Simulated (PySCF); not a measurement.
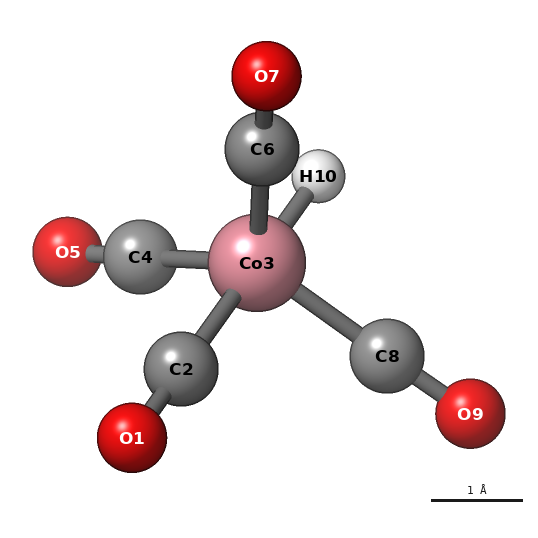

Atoms carry their numbers in the input. Charge 0, singlet. The geometry was computed by an optimisation with GFN2-xTB. No frequency run is at hand to confirm it as a minimum.

Estimate the angles O1–C2–Co3, C2–Co3–C4, C2–Co3–H10, C4–Co3–C6, C4–Co3–H10, Co3–C4–O5, Co3–C6–O7, Co3–C8–O9.

| angle | degrees |
| --- | --- |
| O1–C2–Co3 | 179.9 |
| C2–Co3–C4 | 94.2 |
| C2–Co3–H10 | 179.6 |
| C4–Co3–C6 | 119.4 |
| C4–Co3–H10 | 85.4 |
| Co3–C4–O5 | 179.1 |
| Co3–C6–O7 | 178.9 |
| Co3–C8–O9 | 179.0 |

Run time: the run behind this (10 atoms in its input) took 34 s of wall time on one thread (processor not recorded).
